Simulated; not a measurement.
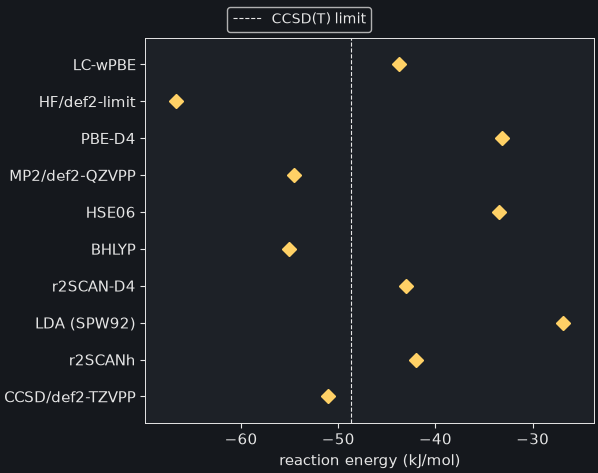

Electronic reaction energy of Si₃H₆O (O[SiH]1[SiH2][SiH2]1) → Si₃H₆O ([SiH3][SiH]1O[SiH2]1) (SMILES in brackets) at several levels (functionals in def2-TZVPP unless a basis is named), isolated molecules at PBE0-D4 triple-zeta geometries, minima by their frequencies, no zero-point or thermal terms. The line is frozen-core CCSD(T) at the basis limit (MP2 extrapolated from triple and quadruple zeta, plus CCSD(T) less MP2 in a smaller set). No dispersion term is added to LC-wPBE, HSE06, BHLYP and r2SCANh. The distance of MP2/def2-QZVPP and CCSD/def2-TZVPP to the limit includes basis error.

Which level comes closest to the line (CCSD(T) limit), and which misses most?

Answer. Closest CCSD/def2-TZVPP (−51.1 kJ/mol), against −48.7 kJ/mol; farthest LDA (SPW92) (−26.8 kJ/mol).

What do zero-point energy and temperature add?

Answer. Zero-point change −1.9 kJ/mol; at 298.15 K and 1 bar the CCSD(T) limit plus thermal terms gives an enthalpy of reaction of −52.7 and a free energy of −49.3 kJ/mol (harmonic PBE0-D4 modes, ideal gas).
